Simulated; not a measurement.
**Run report: Ta₂I, geometry relaxation**

Ta₂I (R3m, 3 atoms in the cell), computed with DFT PBE, scalar-relativistic, plane waves, PAW, no spin polarisation.

The structure was made by swapping elements on the sites of another compound; it need not be a known phase. It belongs to a series of runs on one base structure; here: 3R molybdenite type (R3m, No. 160).

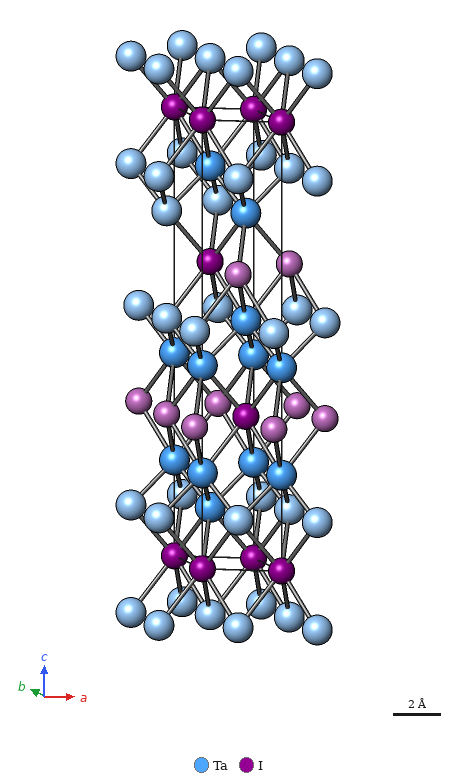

The starting structure (ball-and-stick view of the cell 3 times as large as that of the calculation, set on its symmetry axes, seen slightly off an axis; neighbours outside the cell are drawn fainter). Near neighbours in the crystal (not all of them lie inside the picture): Ta has 3 I at 3.07 to 3.08 Å and 3 Ta at 2.71 Å; I has 6 Ta at 3.07 to 3.08 Å.

**Input file**
```yaml
crystal:
  lattice:
    - [1.7229576495, 0.9947500627, 6.5194396202]
    - [-1.7229576495, 0.9947500627, 6.5194396202]
    - [0.0, -1.9895001254, 6.5194396202]
  atoms:
    - { symbol: Ta, position: [0.2135668523, 0.2135668523, 0.2135668523] }
    - { symbol: Ta, position: [0.4529113685, 0.4529113685, 0.4529113685] }
    - { symbol: I, position: [0.0002217792, 0.0002217792, 0.0002217792] }
basis:
  ecutwfc: 420
kpoints:
  mp_grid: { grid: [18, 18, 18] }
hamiltonian:
  xc: pbe
scf:
  occupations: { method: gaussian, width: 0.1 }
output:
  forces: true
  stress: true
  eigenvalues: true
relax:
  adjacent_minimum: "off"
  f_tol: 0.01
  max_steps: 80
  cell: { stress_tol: 0.05 }
```

Machine: 1 thread of Arm Neoverse V2, 112 GiB of memory available, shared host.

Command:
```bash
dft run input.yaml --threads 1 --pin off --max-ram 2560MiB --backend cpu --events-out ev --progress --plain --runs-dir out
```

**Output**
```
basis.fft_grid_basis auto: the FFT boxes are laid along the combinations [[1, 0, -1], [0, 1, -1], [0, 0, 1]] of the cell's own vectors, 3.446, 3.446 and 6.816 Å long. The dense box has 24×24×48 points. Along the cell's own vectors, as sized, it would have 48×48×48, 4.00 times as many. Of the 6 symmetry operations that the crystal satisfies within crystal.symmetry.tolerance (time reversal apart; of a slab, those that keep its plane) the dense box along the cell's own vectors carries 6, and the one as laid loses 4 of those. basis.fft_grid_basis: typed keeps the cell's own vectors: state it where this run's energies or levels are differenced outside the engine with another run's, or held beside a run that keeps those vectors.
Engine: dft, aarch64-unknown-linux-gnu
Pseudopotentials: kind: paw
Pseudopotential: Ta, paw, valence charge 13, recommended cutoff 420 eV (normal), Ta.paw
Pseudopotential: I, paw, valence charge 17, recommended cutoff 420 eV (normal), I.paw
Functional definition: PBE
  parameter kappa = 0.804
  parameter beta = 0.06672455060314922
  exchange = pbe_x(kappa = kappa, mu = beta*pi^2/3)
  correlation = pbe_c(beta = beta)
Crystal: 3 atoms, lattice volume = 67.042 Å³
Basis set: ecut = 420 eV, 1293 PW (Γ), FFT grids on a1−a3, a2−a3, a3, exchange–correlation on 48×48×96 points (8 copies of the dense FFT grid, shifted against one another)
Bands: 26, of which v1, the nominal top of the filled ones, is band 22 counted from 1 (21 counted from 0)
Symmetry: 6 space group operations
Space group: R3m (ITA 160), of the structure as read, at distance tolerance 4.1e-5 Å
k-points: 580 of 5832 (time reversal used)
Non-local potential: Ta, projectors of the file, l = 0: 3, l = 1: 2, l = 2: 2, l = 3: 1
Non-local potential: I, projectors of the file, l = 0: 2, l = 1: 2, l = 2: 2, l = 3: 2
PAW form: soft (Blöchl's): semilocal exchange-correlation on the pseudo side does not see the compensation charge
PAW one-centre angular grid: Ta, 590 points (default); XC on 64 Gauss nodes
PAW one-centre angular grid: I, 590 points (default); XC on 64 Gauss nodes
Initial density: superposition of atomic densities (neutral atoms: chi_scale 0, normalization atom), corrected by the library's trained network
Initial wavefunctions: pseudopotential atomic-orbital guess
Functional: x = pbe(κ = 0.804, μ = 0.2195149727645171), c = pbe(β = 0.06672455060314922)
SCF iter   1: F=—  HF=-27375.735238 eV  |F-HF|=—  |Δ(HF+E_count)|=         —  Δρ=6.16e-3  dr2=4.11e-2  ethr=1.77e-3  ⟨swp⟩=5.9  Hψ=69893  notcnv=0
preconditioner: auto → Kerker (q_TF=auto, 2.534 Å⁻¹)  [metal: Δε(μ)=0.004 eV  Ē_g=6.361 eV  σ=0.100 eV  W_gap=0.02  n_scr=22 (ndim 8)  ℏωp=18.7 eV  f_vac=0.000  D(μ)=2.47/eV (n_scr^D=22)]
SCF iter   2: F=—  HF=-27375.729558 eV  |F-HF|=—  |Δ(HF+E_count)|=   5.68e-3  Δρ=3.61e-3  dr2=1.28e-2  ethr=9.57e-5  ⟨swp⟩=1.0  Hψ=19792  notcnv=0
SCF iter   3: F=—  HF=-27375.727129 eV  |F-HF|=—  |Δ(HF+E_count)|=   2.43e-3  Δρ=9.65e-4  dr2=2.24e-3  ethr=2.98e-5  ⟨swp⟩=2.0  Hψ=18609  notcnv=0
SCF iter   4: F=—  HF=-27375.726927 eV  |F-HF|=—  |Δ(HF+E_count)|=   2.02e-4  Δρ=3.74e-4  dr2=1.42e-4  ethr=5.22e-6  ⟨swp⟩=2.0  Hψ=16632  notcnv=0
SCF iter   5: F=—  HF=-27375.726912 eV  |F-HF|=—  |Δ(HF+E_count)|=   1.52e-5  Δρ=1.05e-4  dr2=1.27e-5  ethr=3.30e-7  ⟨swp⟩=2.0  Hψ=25558  notcnv=0
SCF iter   6: F=—  HF=-27375.726908 eV  |F-HF|=—  |Δ(HF+E_count)|=   3.62e-6  Δρ=4.37e-5  dr2=1.85e-6  ethr=2.95e-8  ⟨swp⟩=2.0  Hψ=25888  notcnv=0
SCF iter   7: F=—  HF=-27375.726908 eV  |F-HF|=—  |Δ(HF+E_count)|=   8.96e-8  Δρ=1.09e-5  dr2=1.98e-7  ethr=4.29e-9  ⟨swp⟩=2.0  Hψ=19309  notcnv=0
SCF iter   8: F=-27375.726908 eV  HF=-27375.726908 eV  |F-HF|=1.13e-8  |Δ(HF+E_count)|=   6.32e-9  Δρ=2.91e-6  dr2=1.72e-8  ethr=2.33e-10  ⟨swp⟩=6.2  Hψ=59738  notcnv=0
SCF 1 converged in 8 iterations: F = -27375.726908 eV  dr2 = 1.72e-8
  greatest PAW one-centre occupation: 0.999 electrons in one spin orbital (limit 2), on the Ta atom at site 1 (counted from 0), in its partial waves of l = 0
relax step   1: F+E_penalty+E_count = -27375.72690826 eV  Δ(F+E_penalty+E_count) = +0.000e0 eV  max|allowed force component| = 1.411e-1 eV/Å  Δτ_max = 0.0000 Å  P = +0.013 GPa  Ω = 67.042 Å³  (8 SCF iters, dr2 threshold 1.00e-7 eV, accepted)
Crystal: 3 atoms, lattice volume = 66.531 Å³
Initial density: handed on by an earlier stage of this run
Initial wavefunctions: those handed on with the density
iter 1 solved again at ethr=1.78e-5 eV; its pass at ethr=3.10e-3 eV (dr2=7.64e-3 eV) is discarded
SCF iter   1: F=—  HF=-27375.720871 eV  |F-HF|=—  |Δ(HF+E_count)|=         —  Δρ=2.67e-3  dr2=7.65e-3  ethr=1.78e-5  ⟨swp⟩=1.3  Hψ=92654  notcnv=0
preconditioner: auto → Kerker (q_TF=auto, 2.537 Å⁻¹)  [metal: Δε(μ)=0.002 eV  Ē_g=6.409 eV  σ=0.100 eV  W_gap=0.01  n_scr=22 (ndim 8)  ℏωp=18.8 eV  f_vac=0.000  D(μ)=2.66/eV (n_scr^D=28)]
SCF iter   2: F=—  HF=-27375.719648 eV  |F-HF|=—  |Δ(HF+E_count)|=   1.22e-3  Δρ=1.53e-3  dr2=2.79e-3  ethr=1.78e-5  ⟨swp⟩=1.0  Hψ=15080  notcnv=0
SCF iter   3: F=—  HF=-27375.718956 eV  |F-HF|=—  |Δ(HF+E_count)|=   6.92e-4  Δρ=1.92e-4  dr2=2.61e-5  ethr=6.49e-6  ⟨swp⟩=2.2  Hψ=19959  notcnv=0
SCF iter   4: F=—  HF=-27375.718954 eV  |F-HF|=—  |Δ(HF+E_count)|=   1.62e-6  Δρ=7.81e-5  dr2=1.29e-5  ethr=6.07e-8  ⟨swp⟩=2.0  Hψ=23631  notcnv=0
SCF iter   5: F=—  HF=-27375.718953 eV  |F-HF|=—  |Δ(HF+E_count)|=   8.49e-7  Δρ=3.00e-5  dr2=1.02e-6  ethr=3.00e-8  ⟨swp⟩=2.0  Hψ=17243  notcnv=0
SCF iter   6: F=-27375.718953 eV  HF=-27375.718953 eV  |F-HF|=8.99e-9  |Δ(HF+E_count)|=   5.15e-8  Δρ=6.35e-6  dr2=3.92e-8  ethr=6.98e-10  ⟨swp⟩=6.5  Hψ=63600  notcnv=0
SCF 2 converged in 6 iterations: F = -27375.718953 eV  dr2 = 3.92e-8
relax step   2: F+E_penalty+E_count = -27375.71895312 eV  Δ(F+E_penalty+E_count) = +7.955e-3 eV  max|allowed force component| = 4.332e-1 eV/Å  Δτ_max = 0.0182 Å  P = -0.465 GPa  Ω = 66.531 Å³  energy of the carried Pulay correction = +1.204e-4 eV  (6 SCF iters, dr2 threshold 3.00e-7 eV, rejected (line search))
Crystal: 3 atoms, lattice volume = 66.851 Å³
iter 1 solved again at ethr=1.10e-5 eV; its pass at ethr=3.10e-3 eV (dr2=4.74e-3 eV) is discarded
SCF iter   1: F=—  HF=-27375.729369 eV  |F-HF|=—  |Δ(HF+E_count)|=         —  Δρ=2.02e-3  dr2=4.82e-3  ethr=1.10e-5  ⟨swp⟩=1.7  Hψ=86535  notcnv=0
preconditioner: auto → Kerker (q_TF=auto, 2.535 Å⁻¹)  [metal: Δε(μ)=0.002 eV  Ē_g=6.407 eV  σ=0.100 eV  W_gap=0.01  n_scr=22 (ndim 8)  ℏωp=18.7 eV  f_vac=0.000  D(μ)=2.52/eV (n_scr^D=22)]
SCF iter   2: F=—  HF=-27375.728628 eV  |F-HF|=—  |Δ(HF+E_count)|=   7.41e-4  Δρ=1.15e-3  dr2=1.74e-3  ethr=1.10e-5  ⟨swp⟩=1.0  Hψ=15124  notcnv=0
SCF iter   3: F=—  HF=-27375.728196 eV  |F-HF|=—  |Δ(HF+E_count)|=   4.32e-4  Δρ=1.49e-4  dr2=2.44e-5  ethr=4.05e-6  ⟨swp⟩=2.0  Hψ=19357  notcnv=0
SCF iter   4: F=—  HF=-27375.728188 eV  |F-HF|=—  |Δ(HF+E_count)|=   7.94e-6  Δρ=6.20e-5  dr2=7.42e-6  ethr=5.67e-8  ⟨swp⟩=2.0  Hψ=22817  notcnv=0
SCF iter   5: F=—  HF=-27375.728188 eV  |F-HF|=—  |Δ(HF+E_count)|=   2.54e-7  Δρ=2.53e-5  dr2=7.50e-7  ethr=1.73e-8  ⟨swp⟩=2.0  Hψ=17588  notcnv=0
SCF iter   6: F=—  HF=-27375.728191 eV  |F-HF|=—  |Δ(HF+E_count)|=   2.46e-6  Δρ=5.97e-6  dr2=4.24e-8  ethr=1.74e-9  ⟨swp⟩=2.0  Hψ=18389  notcnv=0
SCF iter   7: F=—  HF=-27375.728191 eV  |F-HF|=—  |Δ(HF+E_count)|=   3.24e-9  Δρ=1.51e-6  dr2=2.79e-9  ethr=9.86e-11  ⟨swp⟩=2.3  Hψ=22739  notcnv=0
SCF iter   8: F=—  HF=-27375.728191 eV  |F-HF|=—  |Δ(HF+E_count)|=  4.66e-10  Δρ=5.18e-7  dr2=4.01e-10  ethr=6.50e-12  ⟨swp⟩=2.0  Hψ=24552  notcnv=0
SCF iter   9: F=-27375.728191 eV  HF=-27375.728191 eV  |F-HF|=2.55e-11  |Δ(HF+E_count)|=    0.00e0  Δρ=1.27e-7  dr2=2.77e-11  ethr=1.00e-12  ⟨swp⟩=5.5  Hψ=78874  notcnv=0
SCF 3 converged in 9 iterations: F = -27375.728191 eV  dr2 = 2.77e-11
relax step   3: F+E_penalty+E_count = -27375.72819061 eV  Δ(F+E_penalty+E_count) = -1.282e-3 eV  max|allowed force component| = 9.771e-3 eV/Å  Δτ_max = 0.0048 Å  P = -0.025 GPa  Ω = 66.851 Å³  energy of the carried Pulay correction = +4.506e-5 eV  (9 SCF iters, accepted)
Initial wavefunctions: pseudopotential atomic-orbital guess (no wavefunctions were taken with the density)
iter 1 solved again at ethr=6.10e-8 eV; its pass at ethr=3.10e-3 eV (dr2=2.62e-5 eV) is discarded
SCF iter   1: F=—  HF=-27375.728122 eV  |F-HF|=—  |Δ(HF+E_count)|=         —  Δρ=9.37e-5  dr2=1.23e-7  ethr=6.10e-8  ⟨swp⟩=3.4  Hψ=113890  notcnv=0
preconditioner: auto → Kerker (q_TF=auto, 2.535 Å⁻¹)  [metal: Δε(μ)=0.004 eV  Ē_g=6.412 eV  σ=0.100 eV  W_gap=0.02  n_scr=22 (ndim 8)  ℏωp=18.7 eV  f_vac=0.000  D(μ)=2.55/eV (n_scr^D=22)]
SCF iter   2: F=—  HF=-27375.728141 eV  |F-HF|=—  |Δ(HF+E_count)|=   1.91e-5  Δρ=4.75e-5  dr2=3.17e-8  ethr=2.86e-10  ⟨swp⟩=2.2  Hψ=24649  notcnv=0
SCF iter   3: F=—  HF=-27375.728147 eV  |F-HF|=—  |Δ(HF+E_count)|=   6.34e-6  Δρ=3.51e-7  dr2=7.55e-11  ethr=7.36e-11  ⟨swp⟩=1.0  Hψ=15088  notcnv=0
SCF iter   4: F=-27375.728147 eV  HF=-27375.728147 eV  |F-HF|=1.46e-11  |Δ(HF+E_count)|=  2.91e-11  Δρ=1.67e-7  dr2=1.36e-11  ethr=1.00e-12  ⟨swp⟩=7.9  Hψ=82382  notcnv=0
SCF 4 converged in 4 iterations: F = -27375.728147 eV  dr2 = 1.36e-11
relax step   4: F+E_penalty+E_count = -27375.72814703 eV  Δ(F+E_penalty+E_count) = +4.358e-5 eV  max|allowed force component| = 9.762e-3 eV/Å  Δτ_max = 0.0000 Å  P = -0.026 GPa  Ω = 66.851 Å³  stress off target by 2.79e-2 GPa  SCF on the basis re-selected at this cell (its energy is not comparable with the rows above)  (4 SCF iters)
```

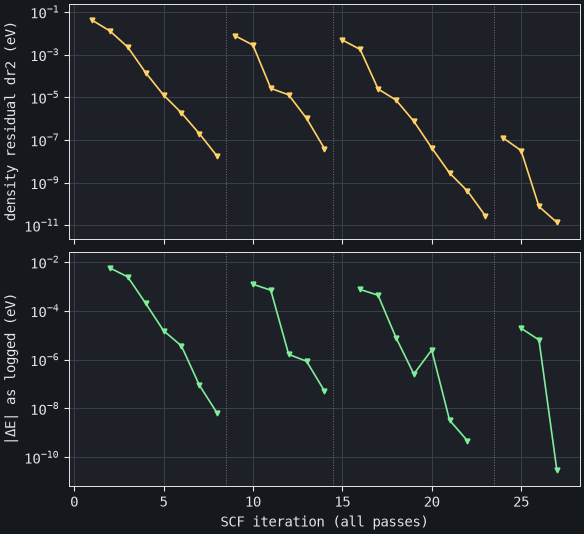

Convergence of the self-consistent field: density residual dr2 and size of the energy change against the SCF iteration. The dotted lines part the SCF passes of the relaxation: geometry steps, rejected trials and re-solves on a re-selected basis. The passes take 8, 6, 9 and 4 iterations.

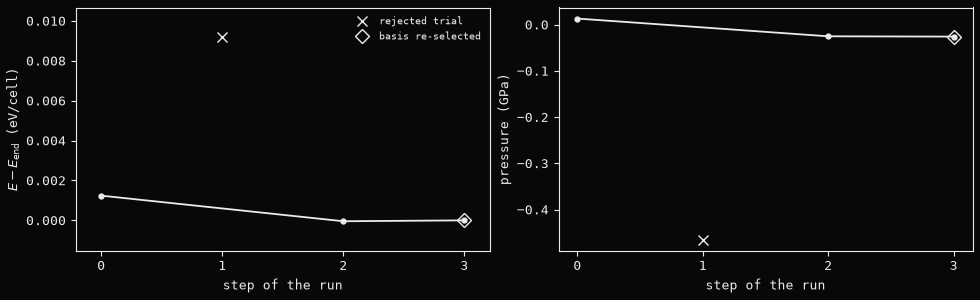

Progress of the relaxation, step by step (the first geometry is step 0 here and step 1 in the log). The atom that moves furthest relative to the cell is Ta1 (0.005 Å). Largest moves by element: Ta 0.005 Å, I 0.001 Å. Cell: a = b 3.446 → 3.437 Å (−0.3 %), c 19.558 → 19.601 Å (+0.2 %). Volume −0.3 %. Among the contacts that change: Ta1–Ta2 2.709 → 2.714 Å. The space group stays R3m (No. 160). Over 2 geometry steps the energy falls by 1.3 meV per cell of the calculation. Largest force component: 0.14 eV/Å at the start, 0.0098 eV/Å at the end. Pressure: 0.01 GPa at the start and −0.03 GPa at the end. The line search rejected the trial step at point 1 (counted from 0) and went back. A last SCF at the same geometry on a re-selected plane-wave basis shifts the energy by +0.0 meV per cell of the calculation. (Atoms are counted from 1 in the order of the input.)

```
basis re-selected at this cell: Δ(F+E_penalty+E_count) = +4.358e-5 eV, ΔP = -0.001 GPa vs the last step (what re-selecting the basis moved, of the pressure what is left beyond the Pulay correction that the steps carried, after the strain that the cell walked since its last selection, with what the two solves' SCF thresholds leave and, on support functions, any second-order correction that the steps lacked; it is no measure of the basis error at this ecutwfc). This SCF's stress stands 2.79e-2 GPa from its target on what of the cell is left free (relax.cell.stress_tol is 5.00e-2 GPa) and its largest allowed force component is 9.76e-3 eV/Å (relax.f_tol is 1.00e-2 eV/Å): within both
SCF converged after 4 iterations
Free energy (F): -27375.728147 eV
Harris-Foulkes:  -27375.728147 eV  (|F-HF|=1.46e-11)
Internal energy: -27375.715393 eV  (E = F + TS)
E sigma→0 (E₀):  -27375.721770 eV
Entropy (-TS):   -0.012754 eV (-4.251 meV/atom)
Fermi energy:    15.784674 eV
--- Per-component energies (eV) ---
  E_band       = -551.155735
  E_kinetic    = 919.791558
  E_local      = -2762.351637  (includes V_loc(G=0)·N_el)
  E_nonlocal   = -60.495614
  E_hartree    = 1264.368835
  E_xc         = -564.106520
  E_vxc        = -535.728308  (∫ρ·V_xc dr)
  E_paw        = -21608.846901  (= ΣΔE_a)
  E_vpaw       = -641.109864  (= ΣTr[D̂ρ^β])
  E_aug_tail   = 0.000310  (compensation charges beyond the density's cutoff)
  E_ewald      = -4564.075424
  E_smearing   = -0.012754  (= −TS)
  E_closure    = 0.000000  (closes the sum)
  Σ components = -27375.728147   (vs F -27375.728147, Δ=0.00e0)
--- Forces (eV/Å), atoms counted from 1 ---
  atom   1  Ta     0.00000000    -0.00000000    -0.00829267
  atom   2  Ta     0.00000000     0.00000000     0.00976176
  atom   3  I     -0.00000000     0.00000000    -0.00147020
  max |Σ_I F_I| component: 1.11e-6 eV/Å
--- Stress (GPa, compression-positive) ---
       -0.027932       0.000000      -0.000000
        0.000000      -0.027932      -0.000000
       -0.000000       0.000000      -0.021541
  P = ⅓ Tr σ = -0.0258 GPa (-0.258 kbar)
--- Band table (eV; the first three rows and the last of 580) ---
  k-point 0: bands = ["-52.0894", "-51.9396", "-31.1436", "-31.1148", "-31.1148", "-31.0595", "-31.0595", "-18.9568", "-18.6010", "-18.6010", "-18.2656", "-18.2656", "-18.2266", "-0.2901", "8.5617", "10.1127", "13.0889", "13.9670", "13.9670", "15.0114", "15.0114", "15.5010", "15.5010", "17.7377", "18.4887", "18.4887"]
  k-point 1: bands = ["-52.0883", "-51.9402", "-31.1434", "-31.1150", "-31.1149", "-31.0595", "-31.0591", "-18.9561", "-18.6147", "-18.6048", "-18.2682", "-18.2647", "-18.2211", "-0.2515", "8.5886", "10.1867", "13.1202", "13.7431", "13.9178", "14.9710", "15.0449", "15.3563", "15.5290", "17.7847", "18.4900", "18.5161"]
  k-point 2: bands = ["-52.0851", "-51.9420", "-31.1429", "-31.1154", "-31.1150", "-31.0594", "-31.0580", "-18.9543", "-18.6514", "-18.6155", "-18.2753", "-18.2621", "-18.2076", "-0.1374", "8.6716", "10.3934", "13.0058", "13.3272", "13.7768", "14.8160", "15.1137", "15.1691", "15.6521", "17.6830", "18.4859", "18.5489"]
  k-point 579: bands = ["-52.0893", "-51.9396", "-31.1436", "-31.1148", "-31.1148", "-31.0595", "-31.0595", "-18.9529", "-18.6012", "-18.6012", "-18.2654", "-18.2654", "-18.2314", "-0.2353", "7.4825", "12.0954", "12.8413", "13.7867", "13.7867", "14.9949", "14.9949", "15.9113", "15.9113", "18.3085", "18.3685", "18.3685"]
--- Relaxed structure (3 steps of the walk, 2 accepted, 1 SCFs on fresh bases) ---
  F+E_penalty+E_count = -27375.72814703 eV   max|allowed force component| = 9.762e-3 eV/Å   (the final SCF, on the basis selected at the relaxed cell)
  cell:  # Å, volume = 66.8507 Å³
    - [1.7186054212748132, 0.9922373026037629, 6.533759860870654]
    - [-1.7186054212748132, 0.9922373026037629, 6.533759860870654]
    - [3.719632182725583e-19, -1.9844746052075257, 6.533759860870654]
  atoms:
    - { symbol: Ta, position: [0.21381166037234448, 0.21381166037234448, 0.21381166037234448] }
    - { symbol: Ta, position: [0.45269848300241355, 0.45269848300241355, 0.45269848300241355] }
    - { symbol: I, position: [0.0001898566252420454, 0.0001898566252420454, 0.0001898566252420454] }
```

**Trajectory as extended XYZ (Å, eV, eV/Å), 4 frames, from step=1 to step=4**
```
3
Lattice="1.7230 0.9948 6.5194 -1.7230 0.9948 6.5194 0.0000 -1.9895 6.5194" Properties=species:S:1:pos:R:3:forces:R:3 step=1 energy=-27375.72691 pressure_GPa=0.01
Ta    0.0000    0.0000    4.1770    0.0000   0.0000   0.1411
Ta    0.0000    0.0000    8.8582    0.0000   0.0000  -0.1361
I     0.0000    0.0000    0.0043    0.0000   0.0000  -0.0049
3
Lattice="1.7096 0.9870 6.5716 -1.7096 0.9870 6.5716 0.0000 -1.9740 6.5716" Properties=species:S:1:pos:R:3:forces:R:3 step=2 energy=-27375.71895 pressure_GPa=-0.47 accepted=F
Ta    0.0000    0.0000    4.2287    0.0000   0.0000  -0.4333
Ta    0.0000    0.0000    8.9118    0.0000   0.0000   0.4322
I     0.0000    0.0000    0.0033    0.0000   0.0000   0.0009
3
Lattice="1.7186 0.9922 6.5338 -1.7186 0.9922 6.5338 0.0000 -1.9845 6.5338" Properties=species:S:1:pos:R:3:forces:R:3 step=3 energy=-27375.72819 pressure_GPa=-0.03
Ta    0.0000    0.0000    4.1910    0.0000   0.0000  -0.0083
Ta    0.0000    0.0000    8.8735    0.0000   0.0000   0.0098
I     0.0000    0.0000    0.0037    0.0000   0.0000  -0.0015
3
Lattice="1.7186 0.9922 6.5338 -1.7186 0.9922 6.5338 0.0000 -1.9845 6.5338" Properties=species:S:1:pos:R:3:forces:R:3 step=4 energy=-27375.72815 pressure_GPa=-0.03
Ta    0.0000    0.0000    4.1910    0.0000   0.0000  -0.0083
Ta    0.0000    0.0000    8.8735    0.0000   0.0000   0.0098
I     0.0000    0.0000    0.0037    0.0000   0.0000  -0.0015
```

**Summary**

```json
{"quantity": "outcome", "value": "converged"}
{"quantity": "space group (tolerance 0.01 Å)", "value": "R3m (160)"}
{"quantity": "electrons treated", "value": "43"}
{"quantity": "free energy", "value": "−27375.7281 eV"}
{"quantity": "Fermi energy", "value": "15.785 eV"}
{"quantity": "gap on the k-point mesh", "value": "none (metallic)"}
{"quantity": "pressure", "value": "−0.03 GPa"}
{"quantity": "final volume", "value": "66.85 Å³"}
{"quantity": "largest force (length of the vector) at the end", "value": "0.010 eV/Å"}
{"quantity": "final cell", "value": "a = 6.828 Å, b = 6.828 Å, c = 6.828 Å, α = 29.15°, β = 29.15°, γ = 29.15°"}
{"quantity": "wall time", "value": "6.2 min"}
{"quantity": "peak memory", "value": "1 GiB"}
```

**Notes**

Spin–orbit coupling is left out, which matters for Ta. The cell holds an odd number of electrons but the run has no spin polarisation, so it comes out as a metal.
